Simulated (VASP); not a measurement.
# SiC (Moissanite): structure and properties in VASP, part 2 of 6

How well does PBE + D3(BJ) reproduce what experiment finds for SiC (Moissanite)? The cell is relaxed first, and properties follow on it. Left out of this account: 1 further run (relaxation: it shows nothing beyond the runs told). The start is a cell from a database of measured crystal structures.

VASP 6.6.1, plane waves and PAW; the level of theory is named at each step.

So far, gap on the k-mesh (eV): step 2 (relaxing cell and atoms (PBE + D3(BJ))) 2.17. The relaxed cell has a = 3.073, c = 15.076 Å (conventional setting).

**3. Single point with fields (PBE + D3(BJ))**

Level of this step: PBE with D3(BJ); plane waves and PAW (Si, C) (VASP).

A single point on the relaxed cell gives a clean self-consistent state, with density, ELF and potential written out.

Input file INCAR:

```
SYSTEM = SiC
PREC = Accurate
ENCUT = 520
EDIFF = 1E-06
NELM = 100
ISMEAR = 0
SIGMA = 0.05
LREAL = .FALSE.
ALGO = Normal
GGA = PE
IVDW = 12
NBANDS = 36
LORBIT = 11
LWAVE = .FALSE.
LCHARG = .TRUE.
ISIF = 2
LELF = .TRUE.
LVHAR = .TRUE.
```

Input file POSCAR:

```
SiC
1.0
    3.0729906900      0.0000000000      0.0000000000
   -1.5364953450      2.6612880031      0.0000000000
    0.0000000000      0.0000000000     15.0758547311
Si C
6 6
Direct
    0.0000000000      0.0000000000      0.9997201129
    0.0000000000      0.0000000000      0.4997201129
    0.3333333333      0.6666666667      0.1665062681
    0.6666666667      0.3333333333      0.6665062681
    0.6666666667      0.3333333333      0.3330012172
    0.3333333333      0.6666666667      0.8330012172
    0.3333333333      0.6666666667      0.0415070156
    0.6666666667      0.3333333333      0.5415070156
    0.6666666667      0.3333333333      0.2079938705
    0.3333333333      0.6666666667      0.7079938705
    0.0000000000      0.0000000000      0.3743715157
    0.0000000000      0.0000000000      0.8743715157
```

Input file KPOINTS:

```
Automatic mesh
0
Gamma
7 7 2
0 0 0
```

PAW data sets: Si and C (PBE family, release 64).

Started as:

```sh
mpirun -np 8 vasp_std
```

What it wrote:

```text
[banner, memory and clock lines left out]
running    8 mpi-ranks, on    1 nodes
 distrk:  each k-point on    8 cores,    1 groups
 distr:  one band on    1 cores,    8 groups

 POSCAR found type information on POSCAR SiC
 POSCAR found :  2 types and      12 ions
 [... a notice as in an earlier step ...]

 LDA part: xc-table for (Slater+PW92), standard interpolation
|                                                                             |
|           W    W    AA    RRRRR   N    N  II  N    N   GGGG   !!!           |
|           W    W   A  A   R    R  NN   N  II  NN   N  G    G  !!!           |
|           W    W  A    A  R    R  N N  N  II  N N  N  G       !!!           |
|           W WW W  AAAAAA  RRRRR   N  N N  II  N  N N  G  GGG   !            |
|           WW  WW  A    A  R   R   N   NN  II  N   NN  G    G                |
|           W    W  A    A  R    R  N    N  II  N    N   GGGG   !!!           |
|                                                                             |
|     The number of bands has been changed from the values supplied in        |
|     The orbitals not found in the WAVECAR file will be initialized with     |
|     random numbers, which is usually adequate. For correlated               |
|     calculations, however, you should redo the groundstate calculation.     |
|     I found NBANDS = 36. Now, NBANDS = 40.                                  |
|                                                                             |

 POSCAR, INCAR and KPOINTS ok, starting setup
 FFT: planning ... GRIDC
 FFT: planning ... GRID_SOFT
 FFT: planning ... GRID
 WAVECAR not read
 entering main loop
       N       E                     dE             d eps       ncg     rms          rms(c)
DAV:   1     0.112493242343E+03    0.11249E+03   -0.21448E+04  1280   0.107E+03
DAV:   2    -0.904811654746E+02   -0.20297E+03   -0.19002E+03  1680   0.198E+02
DAV:   3    -0.101434607063E+03   -0.10953E+02   -0.10875E+02  1728   0.417E+01
DAV:   4    -0.101573131197E+03   -0.13852E+00   -0.13830E+00  1672   0.550E+00
DAV:   5    -0.101575464572E+03   -0.23334E-02   -0.23328E-02  1648   0.678E-01    0.218E+01
DAV:   6    -0.906143433608E+02    0.10961E+02   -0.28106E+01  1648   0.189E+01    0.983E+00
DAV:   7    -0.903757296076E+02    0.23861E+00   -0.34873E+00  1688   0.673E+00    0.417E+00
DAV:   8    -0.903285279202E+02    0.47202E-01   -0.19797E-01  1544   0.166E+00    0.137E+00
DAV:   9    -0.903229089612E+02    0.56190E-02   -0.30085E-02  1608   0.758E-01    0.182E-01
DAV:  10    -0.903236187280E+02   -0.70977E-03   -0.23798E-03  1656   0.192E-01    0.948E-02
DAV:  11    -0.903237770364E+02   -0.15831E-03   -0.29523E-04  1528   0.866E-02    0.200E-02
DAV:  12    -0.903237780652E+02   -0.10288E-05   -0.12965E-05  1648   0.151E-02    0.904E-03
DAV:  13    -0.903237793944E+02   -0.13292E-05   -0.14798E-06  1200   0.537E-03    0.217E-03
DAV:  14    -0.903237798374E+02   -0.44296E-06   -0.32770E-07   976   0.230E-03
   1 F= -.93960396E+02 E0= -.93960396E+02  d E =-.203396E-12
```

The job ended after 8.8 s (8 MPI ranks of Intel Xeon Platinum 8375C at 2.90GHz (Ice Lake), shared host; peak memory 1.2 GiB).

OUTCAR, selected parts (step 3):

```text
  LATTYP: Found a hexagonal cell.
 ALAT       =     3.0729906900
 C/A-ratio  =     4.9059226831

 Found     16 irreducible k-points:

   k-points           NKPTS =     16   k-points in BZ     NKDIM =     16   number of bands    NBANDS=     40

   ENCUT  =  520.0 eV  38.22 Ry    6.18 a.u.   5.71  5.71 28.03*2*pi/ulx,y,z

   NELECT =      48.0000    total number of electrons

 E-fermi :   8.4654

 k-point     1 :       0.0000    0.0000    0.0000
  band No.  band energies     occupation
    ...
     20       7.9304      2.00000
     21       7.9304      2.00000
     22       8.1975      2.00000
     23       8.2322      2.00000
     24       8.2322      2.00000
     25      13.4692      0.00000
     26      13.6387      0.00000
     27      14.0524      0.00000
     28      14.5628      0.00000
     29      14.6184      0.00000
    ...

 k-point     2 :       0.1429   -0.0000    0.0000
  band No.  band energies     occupation
    ...
     20       7.1386      2.00000
     21       7.5658      2.00000
     22       7.6116      2.00000
     23       7.9738      2.00000
     24       8.0662      2.00000
     25      13.2939      0.00000
     26      13.6869      0.00000
     27      13.7113      0.00000
     28      14.3920      0.00000
     29      14.7632      0.00000
    ...

 Edisp (eV)   -3.63662

  Total       0.00398     0.00398     0.00831     0.00000     0.00000    -0.00000
  in kB       0.05175     0.05175     0.10801     0.00000     0.00000    -0.00000
  external pressure =        0.07 kB  Pullay stress =        0.00 kB

  energy-cutoff  :      520.00
  volume of cell :      123.29
      direct lattice vectors                 reciprocal lattice vectors
     3.072990690  0.000000000  0.000000000     0.325415890  0.187878952  0.000000000
    -1.536495345  2.661288003  0.000000000     0.000000000  0.375757903  0.000000000
     0.000000000  0.000000000 15.075854731     0.000000000  0.000000000  0.066331231

 POSITION                                       TOTAL-FORCE (eV/Angst)
 -----------------------------------------------------------------------------------
      0.00000      0.00000     15.07164        -0.000000      0.000000      0.000016
      0.00000      0.00000      7.53371         0.000000     -0.000000      0.000016
     -0.00000      1.77419      2.51022        -0.000000      0.000000      0.000694
      1.53650      0.88710     10.04815         0.000000     -0.000000      0.000694
      1.53650      0.88710      5.02028        -0.000000     -0.000000     -0.000149
     -0.00000      1.77419     12.55821         0.000000      0.000000     -0.000149
     -0.00000      1.77419      0.62575         0.000000     -0.000000     -0.000435
      1.53650      0.88710      8.16368        -0.000000      0.000000     -0.000435
      1.53650      0.88710      3.13569         0.000000     -0.000000      0.000205
     -0.00000      1.77419     10.67361         0.000000      0.000000      0.000205
      0.00000      0.00000      5.64397        -0.000000     -0.000000     -0.000331
      0.00000      0.00000     13.18190         0.000000      0.000000     -0.000331
 -----------------------------------------------------------------------------------
    total drift:                               -0.000000     -0.000000      0.000126

  FREE ENERGIE OF THE ION-ELECTRON SYSTEM (eV)
  ---------------------------------------------------
  free  energy   TOTEN  =       -93.9603964147 eV

  energy  without entropy=      -93.9603964147  energy(sigma->0) =      -93.96039641

 total charge
# of ion       s       p       d       tot
------------------------------------------
    1        0.708   0.976   0.000   1.684
    2        0.708   0.976   0.000   1.684
    3        0.708   0.977   0.000   1.685
    4        0.708   0.977   0.000   1.685
    5        0.709   0.974   0.000   1.683
    6        0.709   0.974   0.000   1.683
    7        0.838   1.715   0.000   2.553
    8        0.838   1.715   0.000   2.553
    9        0.838   1.716   0.000   2.554
   10        0.838   1.716   0.000   2.554
   11        0.839   1.717   0.000   2.555
   12        0.839   1.717   0.000   2.555
--------------------------------------------------
tot          9.279  16.151   0.000  25.430

[... 3 parts as in an earlier step ...]

[... 7 further parts left out ...]
```

Numbers from this step:

| Property | Result |
| --- | --- |
| electronic steps | 14 |
| bands | 40 |
| free energy (TOTEN) | -93.9604 eV |
| Fermi energy | 8.465 eV |
| pressure | 0.007050 GPa |

Valence electrons inside each PAW sphere by angular momentum. Sphere charges, by row:

```
atom  s (e)  p (e)  d (e)  tot (e)
 Si1  0.708  0.976      0    1.684
 Si2  0.708  0.976      0    1.684
 Si3  0.708  0.977      0    1.685
 Si4  0.708  0.977      0    1.685
 Si5  0.709  0.974      0    1.683
 Si6  0.709  0.974      0    1.683
  C7  0.838  1.715      0    2.553
  C8  0.838  1.715      0    2.553
  C9  0.838  1.716      0    2.554
 C10  0.838  1.716      0    2.554
 C11  0.839  1.717      0    2.555
 C12  0.839  1.717      0    2.555
```

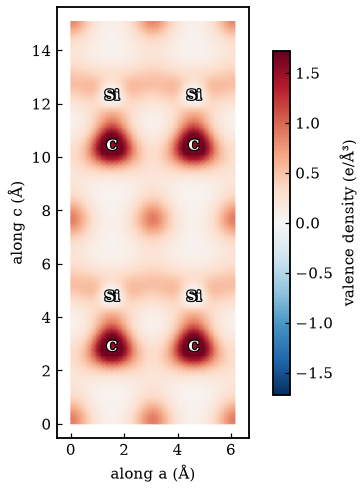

Valence density in the ac plane at fractional y = 0.000, with atoms of Si and C within 0.2 Å of it. It is the smooth field of the valence electrons, not physical close to the nuclei. The map starts off the cell's origin, so that atoms lie inside it.

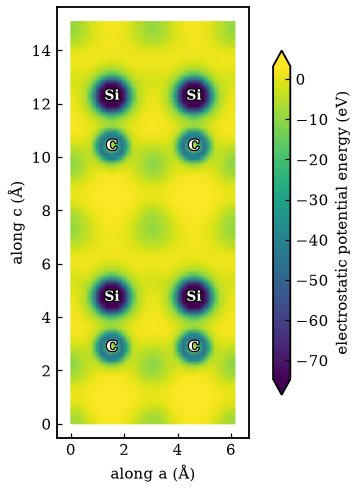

Electrostatic potential energy in the ac plane at fractional y = 0.000, with atoms of Si and C within 0.2 Å of it. With pseudopotentials it is smooth inside the atoms' cores, unlike the true potential. The map starts off the cell's origin, so that atoms lie inside it.

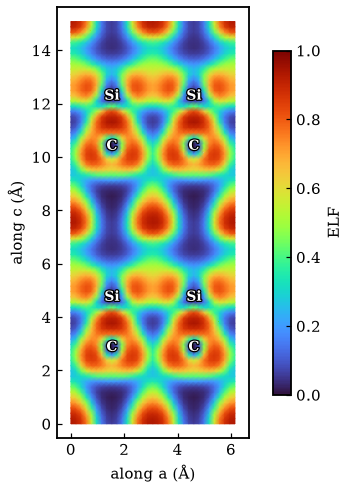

ELF in the ac plane at fractional y = 0.000, with atoms of Si and C within 0.2 Å of it. It is the smooth field of the valence electrons, not physical close to the nuclei. The map starts off the cell's origin, so that atoms lie inside it.

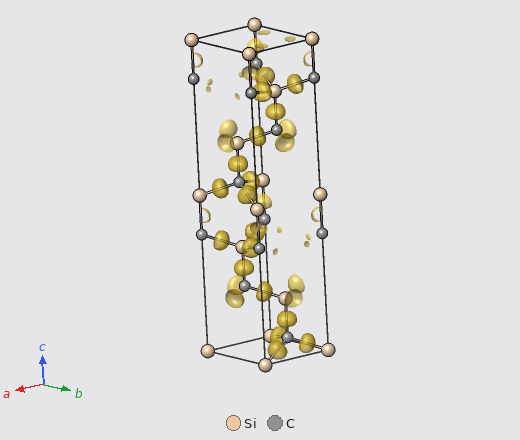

Surface of ELF = 0.85. Bonds to atoms that aren't drawn are left out.

In this run the pressure is 0.01 GPa, small enough to go on.

**4. Band structure (PBE + D3(BJ))**

Levels along the symmetry lines show where the bands peak and cross; KPOINTS_OPT computes them in the converged potential.

Input file INCAR:

```
SYSTEM = SiC
PREC = Accurate
ENCUT = 520
EDIFF = 1E-06
NELM = 100
ISMEAR = 0
SIGMA = 0.05
LREAL = .FALSE.
ALGO = Normal
GGA = PE
IVDW = 12
NBANDS = 52
LORBIT = 11
LWAVE = .FALSE.
LCHARG = .FALSE.
KPAR = 8
```

POSCAR is that of step 3.

KPOINTS is that of step 3.

Input file KPOINTS_OPT:

```
Line mode
12
Line-mode
Reciprocal
  0.00000000   0.00000000   0.00000000 GAMMA
  0.50000000   0.00000000   0.00000000 M

  0.50000000   0.00000000   0.00000000 M
  0.33333333   0.33333333   0.00000000 K

  0.33333333   0.33333333   0.00000000 K
  0.00000000   0.00000000   0.00000000 GAMMA

  0.00000000   0.00000000   0.00000000 GAMMA
  0.00000000   0.00000000   0.50000000 A

  0.00000000   0.00000000   0.50000000 A
  0.50000000   0.00000000   0.50000000 L

  0.50000000   0.00000000   0.50000000 L
  0.33333333   0.33333333   0.50000000 H

  0.33333333   0.33333333   0.50000000 H
  0.00000000   0.00000000   0.50000000 A

  0.50000000   0.00000000   0.50000000 L
  0.50000000   0.00000000   0.00000000 M

  0.33333333   0.33333333   0.00000000 K
  0.33333333   0.33333333   0.50000000 H
```

Started as:

```sh
mpirun -np 8 vasp_std
```

What it wrote:

```text
[banner, memory and clock lines left out]
running    8 mpi-ranks, on    1 nodes
 distrk:  each k-point on    1 cores,    8 groups
 distr:  one band on    1 cores,    1 groups

 POSCAR found type information on POSCAR SiC
 POSCAR found :  2 types and      12 ions
 [... a notice as in an earlier step ...]

 LDA part: xc-table for (Slater+PW92), standard interpolation
 POSCAR, INCAR and KPOINTS ok, starting setup
 FFT: planning ... GRIDC
 FFT: planning ... GRID_SOFT
 FFT: planning ... GRID
 WAVECAR not read
 entering main loop
       N       E                     dE             d eps       ncg     rms          rms(c)
DAV:   1     0.930727925381E+02    0.93073E+02   -0.20710E+04  1664   0.826E+02
DAV:   2    -0.918469387375E+02   -0.18492E+03   -0.17255E+03  2072   0.170E+02
DAV:   3    -0.101488030470E+03   -0.96411E+01   -0.95316E+01  2128   0.327E+01
DAV:   4    -0.101574755379E+03   -0.86725E-01   -0.86634E-01  2032   0.366E+00
DAV:   5    -0.101575515938E+03   -0.76056E-03   -0.76042E-03  2076   0.337E-01    0.218E+01
DAV:   6    -0.905609646154E+02    0.11015E+02   -0.16140E+01  1992   0.145E+01    0.996E+00
DAV:   7    -0.903830870216E+02    0.17788E+00   -0.37066E+00  2060   0.624E+00    0.423E+00
DAV:   8    -0.903294167708E+02    0.53670E-01   -0.14786E-01  1928   0.133E+00    0.151E+00
DAV:   9    -0.903227479174E+02    0.66689E-02   -0.26195E-02  1972   0.646E-01    0.189E-01
DAV:  10    -0.903235863989E+02   -0.83848E-03   -0.27192E-03  2052   0.165E-01    0.978E-02
DAV:  11    -0.903237787101E+02   -0.19231E-03   -0.28247E-04  1876   0.680E-02    0.313E-02
DAV:  12    -0.903237780812E+02    0.62885E-06   -0.20849E-05  1912   0.163E-02    0.146E-02
DAV:  13    -0.903237800287E+02   -0.19475E-05   -0.32585E-06  1948   0.662E-03    0.494E-03
DAV:  14    -0.903237799548E+02    0.73859E-07   -0.57812E-07  1028   0.260E-03
   1 F= -.93960397E+02 E0= -.93960397E+02  d E =-.664611E-18
 Start KPOINTS_OPT (optional k-point list driver)
k-point batch [1-16\108]
       N       E                     dE             ncg
DAV:   1     0.491274548307E+04   -0.13143E+05     1664
DAV:   2     0.207882585623E+04   -0.28339E+04     2068
DAV:   3     0.193033195825E+04   -0.14849E+03     2140
DAV:   4     0.192902889554E+04   -0.13031E+01     2040
DAV:   5     0.192901709103E+04   -0.11805E-01     2040
DAV:   6     0.192901694243E+04   -0.14860E-03     2104
DAV:   7     0.192901694031E+04   -0.21158E-05     1844
DAV:   8     0.192901694021E+04   -0.98689E-07     1592
[...]
k-point batch [97-108\108]
       N       E                     dE             ncg
DAV:   1     0.104125964327E+05   -0.21762E+05     1248
DAV:   2     0.856634872600E+04   -0.18462E+04     1472
DAV:   3     0.848767803670E+04   -0.78671E+02     1736
DAV:   4     0.848704218391E+04   -0.63585E+00     1600
DAV:   5     0.848703677557E+04   -0.54083E-02     1640
DAV:   6     0.848703671413E+04   -0.61435E-04     1584
DAV:   7     0.848703671345E+04   -0.67583E-06     1400
```

Run time: 38 s. Hardware: 8 MPI ranks; peak memory 2.9 GiB; 4.9 min of CPU time.

From OUTCAR (step 4):

```text
 Found     16 irreducible k-points:

   k-points           NKPTS =     16   k-points in BZ     NKDIM =     16   number of bands    NBANDS=     52

   NELECT =      48.0000    total number of electrons

 E-fermi :   8.5254

 k-point     1 :       0.0000    0.0000    0.0000
  band No.  band energies     occupation
    ...
     20       7.9305      2.00000
     21       7.9305      2.00000
     22       8.1976      2.00000
     23       8.2322      2.00000
     24       8.2322      2.00000
     25      13.4692      0.00000
     26      13.6388      0.00000
     27      14.0524      0.00000
     28      14.5628      0.00000
     29      14.6184      0.00000
    ...

 k-point     2 :       0.1429   -0.0000    0.0000
  band No.  band energies     occupation
    ...
     20       7.1386      2.00000
     21       7.5658      2.00000
     22       7.6116      2.00000
     23       7.9738      2.00000
     24       8.0663      2.00000
     25      13.2940      0.00000
     26      13.6870      0.00000
     27      13.7113      0.00000
     28      14.3920      0.00000
     29      14.7632      0.00000
    ...

 Edisp (eV)   -3.63662

  Total       0.00365     0.00365     0.00786     0.00000     0.00000     0.00000
  in kB       0.04746     0.04746     0.10212     0.00000     0.00000     0.00000
  external pressure =        0.07 kB  Pullay stress =        0.00 kB

 POSITION                                       TOTAL-FORCE (eV/Angst)
 -----------------------------------------------------------------------------------
      0.00000      0.00000     15.07164        -0.000000     -0.000000      0.000026
      0.00000      0.00000      7.53371         0.000000      0.000000      0.000026
     -0.00000      1.77419      2.51022         0.000000     -0.000000      0.000702
      1.53650      0.88710     10.04815        -0.000000      0.000000      0.000702
      1.53650      0.88710      5.02028         0.000000     -0.000000     -0.000142
     -0.00000      1.77419     12.55821        -0.000000      0.000000     -0.000142
     -0.00000      1.77419      0.62575         0.000000     -0.000000     -0.000456
      1.53650      0.88710      8.16368        -0.000000      0.000000     -0.000456
      1.53650      0.88710      3.13569         0.000000     -0.000000      0.000196
     -0.00000      1.77419     10.67361        -0.000000      0.000000      0.000196
      0.00000      0.00000      5.64397        -0.000000      0.000000     -0.000327
      0.00000      0.00000     13.18190         0.000000     -0.000000     -0.000327
 -----------------------------------------------------------------------------------
    total drift:                               -0.000000     -0.000000      0.000086

  FREE ENERGIE OF THE ION-ELECTRON SYSTEM (eV)
  ---------------------------------------------------
  free  energy   TOTEN  =       -93.9603965321 eV

  energy  without entropy=      -93.9603965321  energy(sigma->0) =      -93.96039653

[... 10 parts as in an earlier step ...]

[... 4 further parts left out ...]
```

Numbers from this step:

| Property | Result |
| --- | --- |
| bands | 52 |
| Fermi energy | 8.525 eV |
| pressure | 0.006568 GPa |
| least gap on mesh and path | 2.019 eV |
| least direct gap on mesh and path | 3.124 eV |
| conduction bottom at k | 0.5, 0, 0.2273 |
| least direct gap at k | 0.5, 0, 0 |

Electronic bands along the path, in eV, zero at the valence-band top; v1 is the highest filled band, c1 the lowest empty one:

```
    point     v4     v3     v2     v1    c1    c2    c3    c4
        Γ  -0.30  -0.03   0.00   0.00  5.24  5.41  5.82  6.33
        M  -1.82  -1.79  -1.67  -1.10  2.02  2.22  3.23  3.91
        K  -3.17  -2.22  -2.07  -2.07  3.49  3.49  3.78  5.09
        Γ  -0.30  -0.03   0.00   0.00  5.24  5.41  5.82  6.33
        A  -0.10  -0.10  -0.10  -0.10  5.30  5.30  6.05  6.05
        L  -1.72  -1.72  -1.31  -1.31  2.07  2.07  3.45  3.45
        H  -2.65  -2.65  -2.26  -2.26  3.67  3.67  4.36  4.36
        A  -0.10  -0.10  -0.10  -0.10  5.30  5.30  6.05  6.05
jump to L  -1.72  -1.72  -1.31  -1.31  2.07  2.07  3.45  3.45
        M  -1.82  -1.79  -1.67  -1.10  2.02  2.22  3.23  3.91
jump to K  -3.17  -2.22  -2.07  -2.07  3.49  3.49  3.78  5.09
        H  -2.65  -2.65  -2.26  -2.26  3.67  3.67  4.36  4.36
```

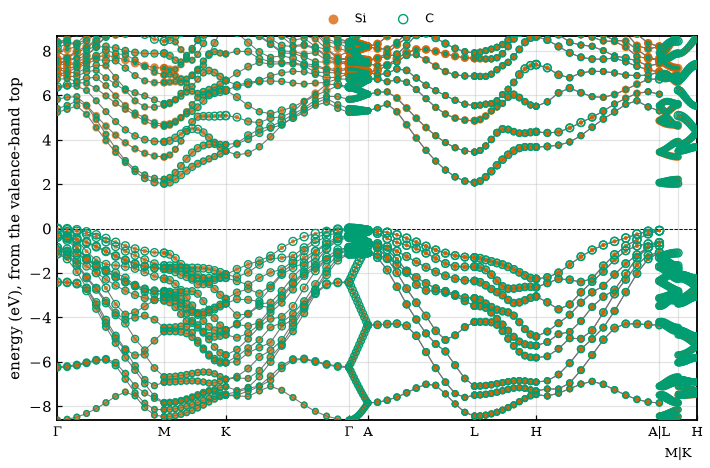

Electronic bands along the path; dots are coloured as in the legend, and their area grows with the weight.

The path lowers the gap by 0.15 eV against the mesh alone, so a band edge lies off the mesh.

The path shows an indirect gap of 2.02 eV (valence top at Γ, conduction bottom between L and M). The least direct gap is 3.12 eV.

[end of part 2 of 6]

[Lines on the potential files, build, host, timing and source positions are cut from VASP's logs without a mark.]

[Logs are printed without paths, hosts, clocks, repeated set-up lines and the standing remarks that a program may print on its own settings, such as how far it seeks lower states.]

[Hosts, paths, dates, database ids (printed as entryN), source tags and the programs' standing remarks are cut or masked in the printed files.]

[A measured line is paired with the nearest computed mode of its activity, which favours agreement.]

[In band tables of VASP the shares of atoms and orbitals are scaled to a sum of 1 inside the atoms' spheres.]
